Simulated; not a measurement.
# MoS2/WS2: band offsets and transmission through a thin layer, part 5 of 6

Aim: the band alignment of MoS2/WS2 and what a thin layer of the second crystal passes. The lead is MoS2 3R layers and the layer set into it WS2 3R layers, on a common net of side 3.17 Å (+0.0 % and +0.0 % against typed lattice constants near PBE's). Layer spacings come from each crystal relaxed along the normal on that net, and the joins take the mean spacing. The first steps treat the bulk crystals alone.

PBE+D3(BJ) DFT, plane waves, PAW files (the session's first sound run).

So far. Step 10 (Transmission through the layer, stack MoS2 12 / WS2 15 …): At the listed wavevectors the lead's channels close after -0.47 eV and open again at +0.33 eV (grid energies). At +0.53 eV, 0.2 eV over the upper of these grid energies, the mean transmission is 0.011, and at -0.67 eV it is 0.44. In the worse lead the potential repeats within 6.3 meV, which the program lets pass. Step 12 (Band offsets): The valence offset is +0.11 eV.

### 14. Relaxing the interfaces

This step: PBE+D3(BJ) DFT, plane waves, PAW files.

The stack is relaxed at a fixed cell, since the spacings at the joins were only estimated. The total length stays as laid. The atoms in the middle of the lead are held.

The input, input.yaml:

```yaml
crystal:
  lattice:
    - [3.17, 0.0, 0.0]
    - [-1.585, 2.74530053, 0.0]
    - [0.0, 0.0, 54.0701849658]
  atoms:
    - { symbol: S, position: [0.3333333333, 0.6666666667, 0.0] }
    - { symbol: Mo, position: [0.0, 0.0, 0.0287952554] }
    - { symbol: S, position: [0.3333333333, 0.6666666667, 0.0576223222] }
    - { symbol: S, position: [0.0, 0.0, 0.1105982826] }
    - { symbol: Mo, position: [0.6666666667, 0.3333333333, 0.139393538] }
    - { symbol: S, position: [0.0, 0.0, 0.1682206048] }
    - { symbol: S, position: [0.6666666667, 0.3333333333, 0.2211965653] }
    - { symbol: Mo, position: [0.3333333333, 0.6666666667, 0.2499918206] }
    - { symbol: S, position: [0.6666666667, 0.3333333333, 0.2788188875] }
    - { symbol: S, position: [0.3333333333, 0.6666666667, 0.3317948479] }
    - { symbol: Mo, position: [0.0, 0.0, 0.3605901033] }
    - { symbol: S, position: [0.3333333333, 0.6666666667, 0.3894171701] }
    - { symbol: S, position: [0.0, 0.0, 0.4426651126] }
    - { symbol: W, position: [0.6666666667, 0.3333333333, 0.4716522865] }
    - { symbol: S, position: [0.0, 0.0, 0.5006665619] }
    - { symbol: S, position: [0.6666666667, 0.3333333333, 0.5541864865] }
    - { symbol: W, position: [0.3333333333, 0.6666666667, 0.5831736604] }
    - { symbol: S, position: [0.6666666667, 0.3333333333, 0.6121879358] }
    - { symbol: S, position: [0.3333333333, 0.6666666667, 0.6657078604] }
    - { symbol: W, position: [0.0, 0.0, 0.6946950343] }
    - { symbol: S, position: [0.3333333333, 0.6666666667, 0.7237093097] }
    - { symbol: S, position: [0.0, 0.0, 0.7772292343] }
    - { symbol: W, position: [0.6666666667, 0.3333333333, 0.8062164082] }
    - { symbol: S, position: [0.0, 0.0, 0.8352306836] }
    - { symbol: S, position: [0.6666666667, 0.3333333333, 0.8887506082] }
    - { symbol: W, position: [0.3333333333, 0.6666666667, 0.9177377821] }
    - { symbol: S, position: [0.6666666667, 0.3333333333, 0.9467520575] }
kpoints:
  mp_grid: { grid: [12, 12, 1] }
scf:
  occupations: { method: fixed }
  max_iter: 120
hamiltonian:
  xc: pbe
  dispersion: d3bj
output:
  eigenvalues: false
  forces: true
relax:
  f_tol: 0.03
  max_steps: 40
  constraints: [{ sites: [3, 4, 5, 6, 7, 8] }]
```

On the command line:

```sh
dft run input.yaml --threads 8 --pin off --max-ram 20480MiB --backend cpu --events-out ev --progress --plain --runs-dir out
```

Numbers of over 12 decimals in the logs are rounded to 6 here.

What it wrote:

```text
settings of this run that can trade accuracy for cost: output.eigenvalues: false. Do not mix this run's numbers with those of runs without the same settings; the input reference describes each key
[...]
Crystal: 27 atoms, lattice volume = 470.551 Å³
Basis set: ecut = 420 eV, 9181 PW (Γ), exchange–correlation on 48×48×750 points (8 copies of the dense FFT grid, shifted against one another)
Bands: 144, of which v1, the nominal top of the filled ones, is band 117 counted from 1 (116 counted from 0)
Symmetry: 6 space group operations
[...]
k-points: 19 of 144 (time reversal used)
[...]
SCF iter   1: F=—  HF=-88019.433193 eV  |F-HF|=—  |Δ(HF+E_count)|=         —  Δρ=5.33e-3  dr2=8.41e-2  ethr=1.77e-3  ⟨swp⟩=5.0  Hψ=9172  notcnv=0  defer=366
[...]
SCF iter   7: F=-88019.476504 eV  HF=-88019.476505 eV  |F-HF|=1.05e-6  |Δ(HF+E_count)|=   2.58e-6  Δρ=1.43e-5  dr2=2.21e-6  ethr=9.62e-9  ⟨swp⟩=4.1  Hψ=8129  notcnv=0
SCF 1 converged in 7 iterations: F = -88019.476504 eV  dr2 = 2.21e-6
[...]
relax step   1: F+E_penalty+E_count = -88019.47650412 eV  Δ(F+E_penalty+E_count) = +0.000e0 eV  max|allowed force component| = 5.368e-3 eV/Å  Δτ_max = 0.0000 Å  (7 SCF iters, dr2 threshold 2.25e-5 eV, accepted)
[...]
SCF iter   4: F=-88019.476505 eV  HF=-88019.476505 eV  |F-HF|=7.07e-8  |Δ(HF+E_count)|=   6.09e-8  Δρ=2.59e-6  dr2=8.51e-8  ethr=4.27e-11  ⟨swp⟩=2.9  Hψ=9444  notcnv=0
SCF 2 converged in 4 iterations: F = -88019.476505 eV  dr2 = 8.51e-8
relax step   2: F+E_penalty+E_count = -88019.47650533 eV  Δ(F+E_penalty+E_count) = -1.212e-6 eV  max|allowed force component| = 5.193e-3 eV/Å  Δτ_max = 0.0000 Å  (4 SCF iters, accepted)
SCF converged after 4 iterations
Free energy (F): -88019.476505 eV
[...]
Internal energy: -88019.476505 eV  (E = F + TS)
E sigma→0 (E₀):  -88019.476505 eV
Fermi energy:    11.889046 eV
[...]
--- Forces (eV/Å), atoms counted from 1 ---
  atom   1  S     -0.00000000    -0.00000000    -0.00041677
  atom   2  Mo    -0.00000000     0.00000000     0.00075813
  atom   3  S      0.00000000     0.00000000    -0.00151881
  atom   4  S      0.00000000     0.00000000    -0.00137691
  atom   5  Mo     0.00000000     0.00000000     0.00205949
  atom   6  S      0.00000000     0.00000000    -0.00081541
  atom   7  S      0.00000000     0.00000000    -0.00131687
  atom   8  Mo     0.00000000     0.00000000     0.00220383
  atom   9  S      0.00000000     0.00000000    -0.00074630
  atom  10  S      0.00000000    -0.00000000    -0.00118481
  atom  11  Mo     0.00000000     0.00000000     0.00369499
  atom  12  S      0.00000000     0.00000000    -0.00467720
  atom  13  S     -0.00000000     0.00000000    -0.00323561
  atom  14  W      0.00000000     0.00000000     0.00519342
  atom  15  S      0.00000000     0.00000000     0.00018482
  atom  16  S      0.00000000    -0.00000000    -0.00317860
  atom  17  W      0.00000000     0.00000000     0.00408134
  atom  18  S      0.00000000     0.00000000    -0.00074729
  atom  19  S      0.00000000     0.00000000    -0.00322400
  atom  20  W      0.00000000     0.00000000     0.00399689
  atom  21  S      0.00000000    -0.00000000    -0.00077061
  atom  22  S      0.00000000     0.00000000    -0.00324601
  atom  23  W      0.00000000     0.00000000     0.00390777
  atom  24  S      0.00000000     0.00000000    -0.00083122
  atom  25  S     -0.00000000    -0.00000000    -0.00373571
  atom  26  W      0.00000000     0.00000000     0.00294759
  atom  27  S      0.00000000     0.00000000     0.00199048
  max |Σ_I F_I| component: 3.38e-6 eV/Å
--- Relaxed structure (2 steps of the walk, 2 accepted, 0 SCFs on fresh bases) ---
  F+E_penalty+E_count = -88019.47650533 eV   max|allowed force component| = 5.193e-3 eV/Å
  atoms:
    - { symbol: S, position: [0.333333, 0.666667, 0.0] }
    - { symbol: Mo, position: [0.0, 0.0, 0.028795] }
    - { symbol: S, position: [0.333333, 0.666667, 0.057622] }
    - { symbol: S, position: [0.0, 0.0, 0.110598] }
    - { symbol: Mo, position: [0.666667, 0.333333, 0.139393538] }
    - { symbol: S, position: [0.0, 0.0, 0.1682206048] }
    - { symbol: S, position: [0.666667, 0.333333, 0.221197] }
    - { symbol: Mo, position: [0.333333, 0.666667, 0.2499918206] }
    - { symbol: S, position: [0.666667, 0.333333, 0.278819] }
    - { symbol: S, position: [0.333333, 0.666667, 0.3317948479] }
    - { symbol: Mo, position: [0.0, 0.0, 0.360590] }
    - { symbol: S, position: [0.333333, 0.666667, 0.3894171701] }
    - { symbol: S, position: [0.0, 0.0, 0.4426651126] }
    - { symbol: W, position: [0.666667, 0.333333, 0.471652] }
    - { symbol: S, position: [0.0, 0.0, 0.500667] }
    - { symbol: S, position: [0.666667, 0.333333, 0.554186] }
    - { symbol: W, position: [0.333333, 0.666667, 0.5831736604] }
    - { symbol: S, position: [0.666667, 0.333333, 0.6121879358] }
    - { symbol: S, position: [0.333333, 0.666667, 0.665708] }
    - { symbol: W, position: [0.0, 0.0, 0.694695] }
    - { symbol: S, position: [0.333333, 0.666667, 0.7237093097] }
    - { symbol: S, position: [0.0, 0.0, 0.7772292343] }
    - { symbol: W, position: [0.666667, 0.333333, 0.806216] }
    - { symbol: S, position: [0.0, 0.0, 0.835231] }
    - { symbol: S, position: [0.666667, 0.333333, 0.888751] }
    - { symbol: W, position: [0.333333, 0.666667, 0.917738] }
    - { symbol: S, position: [0.666667, 0.333333, 0.946752] }
[...]
```

It took 20 s on 8 threads of Intel Xeon at 2.70GHz, shared host; peak memory 2.8 GiB; 2.5 min of CPU time.

No atom moved by 0.005 Å in the relaxation.

This step gave:

* free energy: -88019.4765 eV
* Fermi energy: 11.89 eV

The largest force component on a free atom ends at 0.0052 eV/Å.

### 15. T(E) with relaxed joins, stack MoS2 12 / WS2 15, barrier thickness 30.14 Å

This step: PBE DFT, plane waves, PAW files; ballistic transmission by layer matching, the first crystal as both leads.

T(E) again on the relaxed positions.

Edit input.yaml of step 14 so:

```diff
@@ -36,3 +36,3 @@
 scf:
-  occupations: { method: fixed }
+  occupations: { method: fermi_dirac, width: 0.02585 }
   max_iter: 120
@@ -40,9 +40,15 @@
   xc: pbe
-  dispersion: d3bj
 output:
-  eigenvalues: false
-  forces: true
-relax:
-  f_tol: 0.03
-  max_steps: 40
-  constraints: [{ sites: [3, 4, 5, 6, 7, 8] }]
+  eigenvalues: true
+  transmission:
+    leads: [[4, 7]]
+    kpoints: [[0.0, 0.0], [0.1823, 0.1849]]
+    e_range: [-1.87, 2.33]
+    de: 0.05
+  write_potential: true
+  write_density: true
+  volumetric_format: npy
+checkpoint:
+  write: relaxed.run
+  compress: false
+  write_wavefunctions: false
```

What it wrote:

```text
[...]
Crystal: 27 atoms, lattice volume = 470.551 Å³
Basis set: ecut = 420 eV, 9181 PW (Γ)
Bands: 144, of which v1, the nominal top of the filled ones, is band 117 counted from 1 (116 counted from 0)
Symmetry: 6 space group operations
[...]
k-points: 19 of 144 (time reversal used)
[...]
SCF iter   1: F=—  HF=-88007.683239 eV  |F-HF|=—  |Δ(HF+E_count)|=         —  Δρ=5.33e-3  dr2=8.38e-2  ethr=1.77e-3  ⟨swp⟩=6.1  Hψ=11247  notcnv=0
[...]
SCF iter   8: F=-88007.726597 eV  HF=-88007.726597 eV  |F-HF|=2.45e-8  |Δ(HF+E_count)|=   7.36e-8  Δρ=1.53e-6  dr2=3.90e-8  ethr=4.27e-11  ⟨swp⟩=8.4  Hψ=8794  notcnv=0
SCF 1 converged in 8 iterations: F = -88007.726597 eV  dr2 = 3.90e-8
[...]
transmission: 24 of 158 steps passed
transmission: 38 of 158 steps passed
[...]
transmission: 158 of 158 steps passed
SCF converged after 8 iterations
Free energy (F): -88007.726597 eV
[...]
Internal energy: -88007.726597 eV  (E = F + TS)
E sigma→0 (E₀):  -88007.726597 eV
Entropy (-TS):   -0.000000 eV (-0.000 meV/atom)
Fermi energy:    12.229300 eV
[...]
--- Band table (eV; the first three rows and the last of 19) ---
  k-point 0: bands = [... 113 lower, 11.7229, 11.7295, 11.8318, 11.8890, 13.6622, 13.6622, 13.6905, 13.6905, ... 23 higher]
  k-point 1: bands = [... 113 lower, 11.5115, 11.5192, 11.5947, 11.6403, 13.5952, 13.6157, 13.6348, 13.6491, ... 23 higher]
  k-point 2: bands = [... 113 lower, 10.9225, 10.9527, 10.9878, 11.0109, 13.1591, 13.2496, 13.3319, 13.4027, ... 23 higher]
  k-point 18: bands = [... 113 lower, 11.1389, 11.1436, 11.1486, 11.1535, 12.6432, 12.6492, 12.6553, 12.6611, ... 23 higher]
--- Transmission ---
  basis      : 85 plane waves across, 79 finite elements along
  points     : 2, as listed
[...]
channels       : 0.000000e0 a spin
[...]
slowest decay  : 0.1925 /Å at (0.1823, 0.1849)
  junction   : crystal 0 to crystal 0, 10.53 to 58.62 Å
    transmission   : 0.000000e0 a spin
[...]
```

The job ended after 31 s (8 threads; peak memory 3 GiB).

Numbers from this step:

* free energy: -88007.7266 eV
* Fermi energy: 12.23 eV

One spin. The transmission, mean over the listed wavevectors by energy, zero at the Fermi level:

```
energy (eV)  transmission, mean over the listed wavevectors
     -1.820                                           0.286
     -1.620                                               0
     -1.420                                           0.236
     -1.220                                           0.485
     -1.170                                           0.500
     -1.020                                           0.449
     -0.820                                           0.491
     -0.770                                           0.500
     -0.620                                           0.422
     -0.520                                           0.498
     -0.420                                               0
     -0.220                                               0
     -0.020                                               0
      0.180                                               0
      0.380                                          2.2e-4
      0.580                                          0.0530
      0.780                                           0.372
      0.880                                           0.499
      0.980                                               0
      1.180                                               0
      1.280                                           0.491
      1.380                                               0
      1.580                                               0
      1.780                                           0.101
      1.980                                               0
      2.180                                               0
```

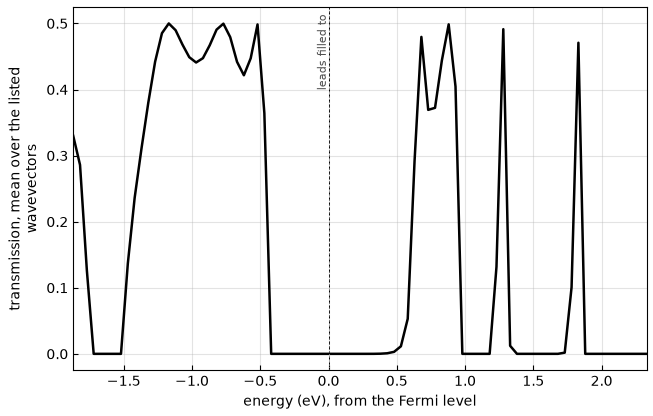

Transmission, mean over the listed wavevectors, plotted against energy.

At the listed wavevectors the lead's channels close after -0.47 eV and open again at +0.33 eV (grid energies). At +0.53 eV, 0.2 eV over the upper of these grid energies, the mean transmission is 0.011, and at -0.67 eV it is 0.44. In the worse lead the potential repeats within 6.3 meV, which the program lets pass.

### 16. Band offsets on the relaxed joins

This step: Band offsets by the line-up of averaged potentials, PBE DFT, plane waves, PAW files.

The spacings at the joins set the interface dipole, so the alignment is repeated on the relaxed stack.

The input, align.yaml:

```yaml
offset:
  left: { bulk: { run: MoS2.run }, window: [6.483, 14.462], period: 5.9801 }
  right: { bulk: { run: WS2.run }, window: [32.473, 42.518], period: 6.03 }
  interface: { run: relaxed.run, axis: 3 }
```

On the command line:

```sh
dft align-bands align.yaml -- --threads 8 --pin off
```

What it wrote:

```text
valence offset +0.113 eV, conduction offset +0.260 eV (right less left)
[...]
line-up +0.0670 eV
```

Elapsed: 0.16 s, on 8 threads.

The valence offset is +0.11 eV. Inside the windows the averaged potential varies by 0.0081 eV at most, within the program's limit of 0.03 eV. By hand: the valence edge lies +6.554 eV from the mean potential in the first crystal and +6.600 eV in the second, and the means differ by +0.067 eV across the join, so the offset is (+6.600) − (+6.554) + (+0.067) = +0.113 eV.

[end of part 5 of 6]

[Logs are printed without paths, hosts, clocks, repeated set-up lines and the standing remarks that a program may print on its own settings, such as how far it seeks lower states.]

[Hosts, paths, dates, database ids (printed as entryN), source tags and the programs' standing remarks are cut or masked in the printed files.]
